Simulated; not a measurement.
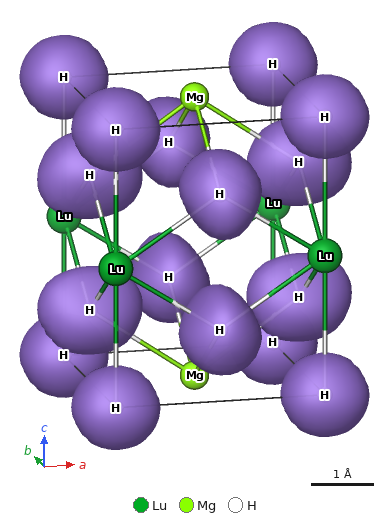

The picture shows: LuMgH₅. Isosurface of the ELF at 0.75 (purple), seen slightly off an axis. Only the valence region is drawn (cores and ρ < 0.01 e/Å³ removed). Sticks mark near contacts.

Space group P4/mmm; a cell that goes back to a database of computed crystals (as listed there, or changed since), not necessarily the ambient phase; started from the SiSnPd5-123 prototype, which need not be the ambient phase.

Method: DFT, PBEsol, plane waves, PAW.

Question: Identify the bonds, lone pairs and shells in this picture.

Answer: The surface consists of five regions around hydrogen nuclei, counted in one cell of 7 atoms. Regions shared between cells count once.

Values along some short contacts:
Lu–H (2.08 Å): the ELF climbs to about 1 towards the hydrogen: a hydride-like H with a filled shell, bound largely ionically. Mg–H (2.12 Å): the ELF climbs to about 1 towards the hydrogen (a hydride-like H with a filled shell, bound largely ionically).

Run time: the PBEsol relaxation behind this (7 atoms in its input) took 18 s on 4 threads of Arm Neoverse V1, with a peak memory of 0.43 GiB. Command: `dft run input.yaml --threads 4 --pin off --max-ram 4608MiB --backend cpu --events-out ev --progress --plain --runs-dir out`. The host was shared with other jobs. The program was a development build.
